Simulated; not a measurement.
# Ligand exchange: C2H6O + SiH2(SiH3)Br → C2H8OSi + SiH3Br

Gas-phase species: C2H6O (ethanol) `CCO`, singlet; SiH2(SiH3)Br, singlet; C2H8OSi `CCO[SiH3]`, singlet; SiH3Br `[SiH3]Br`, singlet. The partners trade H for SiH3: O–H and Si–SiH3 bonds give way to O–SiH3 and Si–H.

Shapes, held fixed at every level: PBE0-D4/def2-TZVP. Flexible molecules stand in one conformer, not always the lowest. Programs: an electronic-structure code. The zero-point and thermal change to 298 K, harmonic and unscaled (PBE0-D4/def2-TZVP), is -5.3 kJ/mol.

```tsv
level	kind	ΔH(298 K) (kJ/mol)	less CCSD(T)/def2-TZVPP
HF/def2-SVP	Hartree–Fock	-103.1	-11.2
PBE-D4/def2-TZVPP	GGA	-67.1	+24.8
r2SCAN-D4/def2-TZVPP	meta-GGA	-85.3	+6.6
B3LYP-D4/def2-TZVPP	global hybrid	-91.1	+0.8
BHLYP-D4/def2-TZVPP	global hybrid	-99.1	-7.2
wB97X-V/def2-TZVPP	range-separated hybrid	-89.6	+2.3
CCSD/def2-TZVPP	coupled cluster or CI	-94.6	-2.7
CCSD(T)/def2-TZVPP	coupled cluster or CI	-91.9	0.0
```

The highest level, CCSD(T)/def2-TZVPP, gives ΔH(298 K) = -91.9 kJ/mol; the levels span -103.1 to -67.1. The column of differences is taken from that level and isn't an error. No measured value is set beside it here. Relativity is left out for Br. Outer-core shells of Br are correlated, in sets that cover them unevenly.

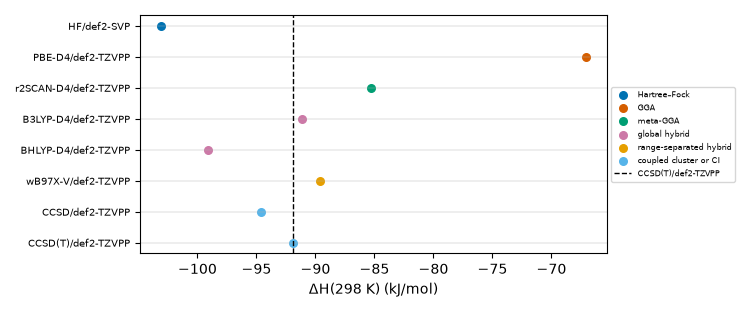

The values of the table, level by level.

Time and hardware: 32 timed runs behind this (inputs of 5 to 12 atoms) took 0.65 s to 2.9 min of wall time each (median 3.8 s), on 2 to 4 threads of Arm Neoverse V1 (where recorded). Of these: PBE-D4/def2-TZVPP single point (4 runs), 0.8 to 3.1 s each; PBE0-D4/def2-TZVP vibrational analysis (4 runs), 20 s to 2.9 min each. This isn't a like-for-like benchmark. Some hosts were shared, and the program was a development build.
